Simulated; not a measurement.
# Geometry relaxation of Ga₂SbP (part 1 of 2)

System: Ga₂SbP (R3m, 4 atoms in the cell).
Method: DFT PBEsol, scalar-relativistic, plane waves, PAW, no spin polarisation.

Figures and captions count atoms from 1; the log counts them from 0 in places.

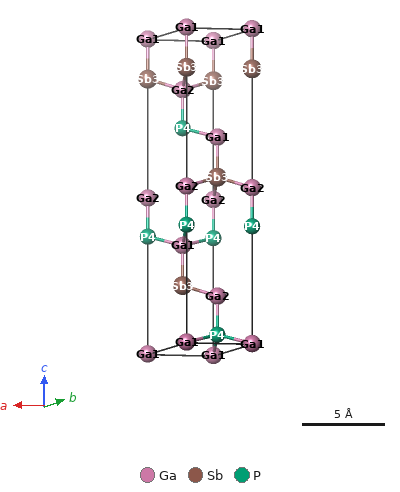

The structure as given in the input (ball-and-stick view of the cell 3 times as large as that of the calculation, set on its symmetry axes, seen at an oblique angle; atoms are numbered from 1 in the order of the input). An atom can appear more than once, as a periodic image.

### The input
```yaml
crystal:
  lattice:
    - [2.0320067806, 1.1731796618, 6.6357249533]
    - [-2.0320067806, 1.1731796618, 6.6357249533]
    - [0.0, -2.3463593235, 6.6357249533]
  atoms:
    - { symbol: Ga, position: [0.0024443, 0.0024443, 0.0024443] }
    - { symbol: Ga, position: [0.49750896, 0.49750896, 0.49750896] }
    - { symbol: Sb, position: [0.87506653, 0.87506653, 0.87506653] }
    - { symbol: P, position: [0.37498022, 0.37498022, 0.37498022] }
basis:
  ecutwfc: 420
kpoints:
  mp_grid: { grid: [6, 6, 6] }
hamiltonian:
  xc: pbesol
scf:
  occupations: { method: gaussian, width: 0.1 }
output:
  forces: true
  stress: true
  eigenvalues: true
relax:
  adjacent_minimum: "off"
  f_tol: 0.05
  max_steps: 80
  cell: { stress_tol: 0.5 }
```

Hardware: 4 threads of Intel Xeon (Granite Rapids), 32 GiB of memory available, shared host.

Command:
```bash
dft run input.yaml --threads 4 --pin off --max-ram 12288MiB --backend cpu --events-out ev --progress --plain --runs-dir out
```

### The program's output
```
basis.fft_grid_basis auto: the FFT boxes are laid along the combinations [[1, 0, -1], [0, 1, -1], [0, 0, 1]] of the cell's own vectors, 4.064, 4.064 and 7.038 Å long. The dense box has 30×30×48 points. Along the cell's own vectors, as sized, it would have 48×48×48, 2.56 times as many. Of the 6 symmetry operations that the crystal satisfies within crystal.symmetry.tolerance (time reversal apart; of a slab, those that keep its plane) the dense box along the cell's own vectors carries 6, and the one as laid loses 4 of those. basis.fft_grid_basis: typed keeps the cell's own vectors: state it where this run's energies or levels are differenced outside the engine with another run's, or held beside a run that keeps those vectors.
Engine: dft, x86_64-unknown-linux-gnu
Pseudopotentials: kind: paw
Pseudopotential: Ga, paw, valence charge 13, recommended cutoff 420 eV (normal), Ga.paw
Pseudopotential: Sb, paw, valence charge 15, recommended cutoff 420 eV (normal), Sb.paw
Pseudopotential: P, paw, valence charge 5, recommended cutoff 420 eV (normal), P.paw
Functional definition: PBEsol
  exchange = pbesol_x
  correlation = pbesol_c
Crystal: 4 atoms, lattice volume = 94.914 Å³
Basis set: ecut = 420 eV, 1853 PW (Γ), FFT grids on a1−a3, a2−a3, a3, exchange–correlation on 60×60×96 points (8 copies of the dense FFT grid, shifted against one another)
Bands: 28, of which v1, the nominal top of the filled ones, is band 23 counted from 1 (22 counted from 0)
Symmetry: 6 space group operations
Space group: R3m (ITA 160), of the structure as read, at distance tolerance 4.6e-5 Å
k-points: 32 of 216 (time reversal used)
Non-local potential: Ga, projectors of the file, l = 0: 2, l = 1: 2, l = 2: 3, l = 3: 1
Non-local potential: Sb, projectors of the file, l = 0: 2, l = 1: 2, l = 2: 2, l = 3: 2
Non-local potential: P, projectors of the file, l = 0: 2, l = 1: 2, l = 2: 2
PAW form: soft (Blöchl's): semilocal exchange-correlation on the pseudo side does not see the compensation charge
PAW frozen core: Ga, regenerated for the run's functional, and the local potential with it (the file was generated under x = pbe(κ = 0.804, μ = 0.2195149727645171), c = pbe(β = 0.06672455060314922))
PAW frozen core: Sb, regenerated for the run's functional, and the local potential with it (the file was generated under x = pbe(κ = 0.804, μ = 0.2195149727645171), c = pbe(β = 0.06672455060314922))
PAW frozen core: P, regenerated for the run's functional, and the local potential with it (the file was generated under x = pbe(κ = 0.804, μ = 0.2195149727645171), c = pbe(β = 0.06672455060314922))
PAW one-centre angular grid: Ga, 590 points (default); XC on 64 Gauss nodes
PAW one-centre angular grid: Sb, 590 points (default); XC on 64 Gauss nodes
PAW one-centre angular grid: P, 110 points (default); XC on 64 Gauss nodes
Initial density: superposition of atomic densities (neutral atoms: chi_scale 0, normalization atom), corrected by the library's trained network
Initial wavefunctions: pseudopotential atomic-orbital guess
Functional: x = pbesol(κ = 0.804, μ = 0.12345679012345678), c = pbesol(β = 0.046)
SCF iter   1: F=—  HF=-14635.117862 eV  |F-HF|=—  |Δ(HF+E_count)|=         —  Δρ=3.98e-3  dr2=3.38e-2  ethr=1.77e-3  ⟨swp⟩=6.6  Hψ=4123  notcnv=0
preconditioner: auto → Resta (q_TF=auto, 2.418 Å⁻¹)  ε∞=3.7  [insulator: Δε(μ)=0.158 eV  Ē_g=13.876 eV  σ=0.100 eV  W_gap=0.73  n_scr=28 (ndim 8)  ℏωp=22.9 eV  f_vac=0.042  D(μ)=0.08/eV (n_scr^D=0)  ε∞_Penn≈3.7]
SCF iter   2: F=—  HF=-14635.105399 eV  |F-HF|=—  |Δ(HF+E_count)|=   1.25e-2  Δρ=1.86e-3  dr2=5.22e-3  ethr=7.35e-5  ⟨swp⟩=2.1  Hψ=1306  notcnv=0
SCF iter   3: F=—  HF=-14635.104381 eV  |F-HF|=—  |Δ(HF+E_count)|=   1.02e-3  Δρ=5.54e-4  dr2=4.17e-4  ethr=1.14e-5  ⟨swp⟩=2.0  Hψ=1601  notcnv=0  defer=1
SCF iter   4: F=—  HF=-14635.104426 eV  |F-HF|=—  |Δ(HF+E_count)|=   4.50e-5  Δρ=2.99e-4  dr2=1.28e-4  ethr=9.07e-7  ⟨swp⟩=2.0  Hψ=1440  notcnv=0  defer=1
SCF iter   5: F=—  HF=-14635.104441 eV  |F-HF|=—  |Δ(HF+E_count)|=   1.55e-5  Δρ=1.32e-4  dr2=1.93e-5  ethr=2.79e-7  ⟨swp⟩=2.0  Hψ=1451  notcnv=0  defer=1
SCF iter   6: F=—  HF=-14635.104453 eV  |F-HF|=—  |Δ(HF+E_count)|=   1.17e-5  Δρ=3.92e-5  dr2=1.64e-6  ethr=4.20e-8  ⟨swp⟩=2.0  Hψ=1446  notcnv=0  defer=2
SCF iter   7: F=-14635.104455 eV  HF=-14635.104455 eV  |F-HF|=6.81e-8  |Δ(HF+E_count)|=   2.18e-6  Δρ=9.22e-6  dr2=7.58e-8  ethr=2.17e-10  ⟨swp⟩=9.5  Hψ=5200  notcnv=0
SCF 1 converged in 7 iterations: F = -14635.104455 eV  dr2 = 7.58e-8
  greatest PAW one-centre occupation: 0.996 electrons in one spin orbital (limit 2), on the Sb atom at site 2 (counted from 0), in its partial waves of l = 2
relax step   1: F+E_penalty+E_count = -14635.10445521 eV  Δ(F+E_penalty+E_count) = +0.000e0 eV  max|allowed force component| = 1.274e0 eV/Å  Δτ_max = 0.0000 Å  P = +1.925 GPa  Ω = 94.914 Å³  (7 SCF iters, dr2 threshold 1.00e-7 eV, accepted)
Crystal: 4 atoms, lattice volume = 98.133 Å³
Basis set: ecut = 420 eV, 1901 PW (Γ), FFT grids on a1−a3, a2−a3, a3, exchange–correlation on 60×60×96 points (8 copies of the dense FFT grid, shifted against one another)
Initial density: handed on by an earlier stage of this run
Initial wavefunctions: those handed on with the density
iter 1 solved again at ethr=1.49e-4 eV; its pass at ethr=3.10e-3 eV (dr2=6.84e-2 eV) is discarded
SCF iter   1: F=—  HF=-14635.242498 eV  |F-HF|=—  |Δ(HF+E_count)|=         —  Δρ=1.01e-2  dr2=6.92e-2  ethr=1.49e-4  ⟨swp⟩=2.0  Hψ=5109  notcnv=0
preconditioner: auto → Kerker (q_TF=auto, 2.405 Å⁻¹)  [metal: Δε(μ)=0.025 eV  Ē_g=13.772 eV  σ=0.100 eV  W_gap=0.14  n_scr=28 (ndim 8)  ℏωp=22.5 eV  f_vac=0.040  D(μ)=0.45/eV (n_scr^D=0)]
SCF iter   2: F=—  HF=-14635.234418 eV  |F-HF|=—  |Δ(HF+E_count)|=   8.08e-3  Δρ=5.31e-3  dr2=2.94e-2  ethr=1.49e-4  ⟨swp⟩=1.5  Hψ=949  notcnv=0
SCF iter   3: F=—  HF=-14635.230712 eV  |F-HF|=—  |Δ(HF+E_count)|=   3.71e-3  Δρ=1.24e-3  dr2=4.56e-3  ethr=6.39e-5  ⟨swp⟩=2.0  Hψ=1403  notcnv=0
SCF iter   4: F=—  HF=-14635.229550 eV  |F-HF|=—  |Δ(HF+E_count)|=   1.16e-3  Δρ=8.73e-4  dr2=2.17e-3  ethr=9.92e-6  ⟨swp⟩=2.0  Hψ=1288  notcnv=0
SCF iter   5: F=—  HF=-14635.229092 eV  |F-HF|=—  |Δ(HF+E_count)|=   4.57e-4  Δρ=2.65e-4  dr2=3.45e-4  ethr=4.72e-6  ⟨swp⟩=3.0  Hψ=1480  notcnv=0
SCF iter   6: F=—  HF=-14635.229055 eV  |F-HF|=—  |Δ(HF+E_count)|=   3.79e-5  Δρ=1.34e-4  dr2=4.28e-5  ethr=7.50e-7  ⟨swp⟩=2.4  Hψ=1479  notcnv=0
SCF iter   7: F=—  HF=-14635.229049 eV  |F-HF|=—  |Δ(HF+E_count)|=   5.43e-6  Δρ=8.03e-5  dr2=9.11e-6  ethr=9.30e-8  ⟨swp⟩=2.0  Hψ=1479  notcnv=0
SCF iter   8: F=—  HF=-14635.229046 eV  |F-HF|=—  |Δ(HF+E_count)|=   3.26e-6  Δρ=3.33e-5  dr2=2.47e-6  ethr=1.98e-8  ⟨swp⟩=2.0  Hψ=1451  notcnv=0
SCF iter   9: F=-14635.229047 eV  HF=-14635.229047 eV  |F-HF|=2.12e-7  |Δ(HF+E_count)|=   1.30e-6  Δρ=1.36e-5  dr2=3.39e-7  ethr=8.70e-10  ⟨swp⟩=5.6  Hψ=4267  notcnv=0
SCF 2 converged in 9 iterations: F = -14635.229047 eV  dr2 = 3.39e-7
relax step   2: F+E_penalty+E_count = -14635.22904740 eV  Δ(F+E_penalty+E_count) = -1.246e-1 eV  max|allowed force component| = 2.286e-1 eV/Å  Δτ_max = 0.1311 Å  P = -0.905 GPa  Ω = 98.133 Å³  energy of the carried Pulay correction = -6.951e-4 eV  (9 SCF iters, dr2 threshold 4.00e-7 eV, accepted)
Crystal: 4 atoms, lattice volume = 97.039 Å³
iter 1 solved again at ethr=2.17e-6 eV; its pass at ethr=3.10e-3 eV (dr2=9.96e-4 eV) is discarded
SCF iter   1: F=—  HF=-14635.238160 eV  |F-HF|=—  |Δ(HF+E_count)|=         —  Δρ=1.46e-3  dr2=9.90e-4  ethr=2.17e-6  ⟨swp⟩=2.6  Hψ=5058  notcnv=0
preconditioner: auto → Kerker (q_TF=auto, 2.409 Å⁻¹)  [metal: Δε(μ)=0.026 eV  Ē_g=13.767 eV  σ=0.100 eV  W_gap=0.15  n_scr=28 (ndim 8)  ℏωp=22.6 eV  f_vac=0.030  D(μ)=0.44/eV (n_scr^D=0)]
SCF iter   2: F=—  HF=-14635.238033 eV  |F-HF|=—  |Δ(HF+E_count)|=   1.27e-4  Δρ=8.06e-4  dr2=4.00e-4  ethr=2.15e-6  ⟨swp⟩=1.0  Hψ=897  notcnv=0
SCF iter   3: F=—  HF=-14635.237982 eV  |F-HF|=—  |Δ(HF+E_count)|=   5.10e-5  Δρ=1.38e-4  dr2=3.63e-5  ethr=8.69e-7  ⟨swp⟩=2.1  Hψ=1451  notcnv=0
SCF iter   4: F=—  HF=-14635.237988 eV  |F-HF|=—  |Δ(HF+E_count)|=   5.97e-6  Δρ=1.03e-4  dr2=1.18e-5  ethr=7.89e-8  ⟨swp⟩=2.0  Hψ=1338  notcnv=0
SCF iter   5: F=—  HF=-14635.237982 eV  |F-HF|=—  |Δ(HF+E_count)|=   6.17e-6  Δρ=3.26e-5  dr2=2.31e-6  ethr=2.57e-8  ⟨swp⟩=2.0  Hψ=1323  notcnv=0
SCF iter   6: F=-14635.237983 eV  HF=-14635.237983 eV  |F-HF|=8.10e-8  |Δ(HF+E_count)|=   6.62e-7  Δρ=9.78e-6  dr2=2.38e-7  ethr=8.70e-10  ⟨swp⟩=5.4  Hψ=4347  notcnv=0
SCF 3 converged in 6 iterations: F = -14635.237983 eV  dr2 = 2.38e-7
relax step   3: F+E_penalty+E_count = -14635.23798253 eV  Δ(F+E_penalty+E_count) = -8.935e-3 eV  max|allowed force component| = 7.061e-2 eV/Å  Δτ_max = 0.0213 Å  P = -0.167 GPa  Ω = 97.039 Å³  energy of the carried Pulay correction = -4.615e-4 eV  (6 SCF iters, dr2 threshold 4.00e-7 eV, accepted)
Crystal: 4 atoms, lattice volume = 96.789 Å³
iter 1 solved again at ethr=2.37e-7 eV; its pass at ethr=3.10e-3 eV (dr2=1.09e-4 eV) is discarded
SCF iter   1: F=—  HF=-14635.238645 eV  |F-HF|=—  |Δ(HF+E_count)|=         —  Δρ=4.78e-4  dr2=1.10e-4  ethr=2.37e-7  ⟨swp⟩=3.0  Hψ=4898  notcnv=0
preconditioner: auto → Kerker (q_TF=auto, 2.410 Å⁻¹)  [metal: Δε(μ)=0.091 eV  Ē_g=13.780 eV  σ=0.100 eV  W_gap=0.41  n_scr=28 (ndim 8)  ℏωp=22.6 eV  f_vac=0.031  D(μ)=0.45/eV (n_scr^D=0)]
SCF iter   2: F=—  HF=-14635.238628 eV  |F-HF|=—  |Δ(HF+E_count)|=   1.77e-5  Δρ=2.58e-4  dr2=4.34e-5  ethr=2.37e-7  ⟨swp⟩=1.0  Hψ=896  notcnv=0
SCF iter   3: F=—  HF=-14635.238623 eV  |F-HF|=—  |Δ(HF+E_count)|=   5.09e-6  Δρ=4.43e-5  dr2=4.75e-6  ethr=9.43e-8  ⟨swp⟩=2.3  Hψ=1436  notcnv=0
SCF iter   4: F=—  HF=-14635.238623 eV  |F-HF|=—  |Δ(HF+E_count)|=   3.47e-7  Δρ=3.50e-5  dr2=1.68e-6  ethr=1.03e-8  ⟨swp⟩=2.0  Hψ=1313  notcnv=0
SCF iter   5: F=—  HF=-14635.238622 eV  |F-HF|=—  |Δ(HF+E_count)|=   8.20e-7  Δρ=1.11e-5  dr2=4.03e-7  ethr=3.65e-9  ⟨swp⟩=2.0  Hψ=1306  notcnv=0
SCF iter   6: F=-14635.238622 eV  HF=-14635.238622 eV  |F-HF|=1.94e-8  |Δ(HF+E_count)|=   1.49e-8  Δρ=4.07e-6  dr2=4.32e-8  ethr=6.77e-10  ⟨swp⟩=6.5  Hψ=3776  notcnv=0
SCF 4 converged in 6 iterations: F = -14635.238622 eV  dr2 = 4.32e-8
relax step   4: F+E_penalty+E_count = -14635.23862207 eV  Δ(F+E_penalty+E_count) = -6.395e-4 eV  max|allowed force component| = 7.787e-3 eV/Å  Δτ_max = 0.0068 Å  P = +0.018 GPa  Ω = 96.789 Å³  energy of the carried Pulay correction = -4.078e-4 eV  (6 SCF iters, dr2 threshold 3.12e-7 eV, accepted)
Initial wavefunctions: pseudopotential atomic-orbital guess (no wavefunctions were taken with the density)
iter 1 solved again at ethr=6.10e-7 eV; its pass at ethr=3.10e-3 eV (dr2=2.81e-4 eV) is discarded
SCF iter   1: F=—  HF=-14635.238120 eV  |F-HF|=—  |Δ(HF+E_count)|=         —  Δρ=3.32e-4  dr2=2.39e-6  ethr=6.10e-7  ⟨swp⟩=3.2  Hψ=6617  notcnv=0
preconditioner: auto → Kerker (q_TF=auto, 2.410 Å⁻¹)  [metal: Δε(μ)=0.090 eV  Ē_g=13.780 eV  σ=0.100 eV  W_gap=0.41  n_scr=28 (ndim 8)  ℏωp=22.6 eV  f_vac=0.032  D(μ)=0.45/eV (n_scr^D=0)]
SCF iter   2: F=—  HF=-14635.238786 eV  |F-HF|=—  |Δ(HF+E_count)|=   6.66e-4  Δρ=1.69e-4  dr2=6.98e-7  ethr=5.19e-9  ⟨swp⟩=2.8  Hψ=1673  notcnv=0
SCF iter   3: F=—  HF=-14635.239009 eV  |F-HF|=—  |Δ(HF+E_count)|=   2.23e-4  Δρ=2.00e-5  dr2=3.70e-8  ethr=1.52e-9  ⟨swp⟩=2.0  Hψ=1459  notcnv=0
SCF iter   4: F=—  HF=-14635.239012 eV  |F-HF|=—  |Δ(HF+E_count)|=   2.88e-6  Δρ=2.18e-6  dr2=1.34e-8  ethr=8.04e-11  ⟨swp⟩=2.1  Hψ=1474  notcnv=0
SCF iter   5: F=—  HF=-14635.239012 eV  |F-HF|=—  |Δ(HF+E_count)|=   1.06e-9  Δρ=1.13e-6  dr2=5.77e-9  ethr=2.91e-11  ⟨swp⟩=1.3  Hψ=1006  notcnv=0
SCF iter   6: F=-14635.239012 eV  HF=-14635.239012 eV  |F-HF|=2.75e-10  |Δ(HF+E_count)|=  2.18e-10  Δρ=4.68e-7  dr2=5.36e-10  ethr=8.70e-12  ⟨swp⟩=6.8  Hψ=3818  notcnv=0
SCF 5 converged in 6 iterations: F = -14635.239012 eV  dr2 = 5.36e-10
relax step   5: F+E_penalty+E_count = -14635.23901191 eV  Δ(F+E_penalty+E_count) = -3.898e-4 eV  max|allowed force component| = 7.876e-3 eV/Å  Δτ_max = 0.0000 Å  P = +0.019 GPa  Ω = 96.789 Å³  stress off target by 2.20e-2 GPa  SCF on the basis re-selected at this cell (its energy is not comparable with the rows above)  (6 SCF iters)
```
